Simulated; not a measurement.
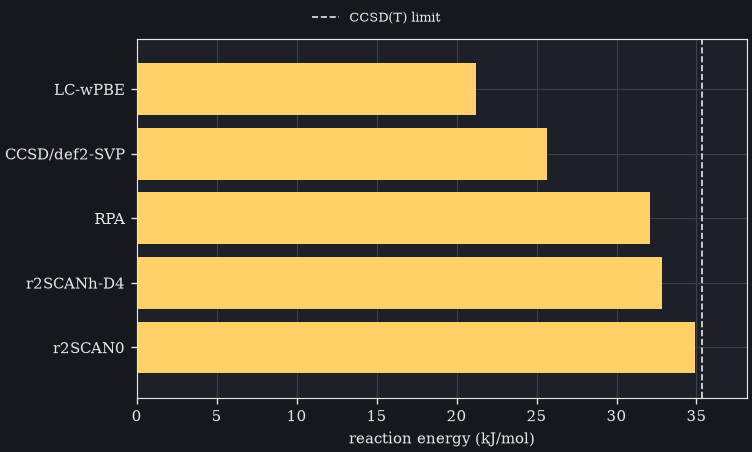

Electronic reaction energy of BN₂H₄F (NB(N)F) + TiH₃O₃Cl ([OH][Ti]([OH])([OH])[Cl]) → BN₂H₄Cl (NB(N)Cl) + TiH₃O₃F ([OH][Ti]([OH])([OH])[F]) (SMILES in brackets) at several levels (functionals in def2-TZVPP unless a basis is named), isolated molecules at PBE0-D4 triple-zeta geometries, minima by their frequencies, no zero-point or thermal terms. The line is frozen-core CCSD(T) at the basis limit (MP2 extrapolated from triple and quadruple zeta, plus CCSD(T) less MP2 in a smaller set). RPA holds a correlation term that converges slowly with the basis, so part of the distance to the limit is basis error. No dispersion term is added to LC-wPBE and r2SCAN0. The distance of CCSD/def2-SVP to the limit includes basis error.

Question: Which level comes closest to the line (CCSD(T) limit), and which misses most?

Answer: Closest r2SCAN0 (34.9 kJ/mol), against 35.3 kJ/mol; farthest LC-wPBE (21.2 kJ/mol).

Question: Give the values.

Answer:
```
        level  kJ/mol  less CCSD(T) limit
      LC-wPBE    21.2               −14.2
CCSD/def2-SVP    25.7                −9.7
          RPA    32.1                −3.3
   r2SCANh-D4    32.8                −2.5
      r2SCAN0    34.9                −0.5
CCSD(T) limit    35.3                 0.0
```

Caveats: no scalar relativity up to krypton; outer-core shells are correlated without core-valence functions, which makes the correlated values less sure.
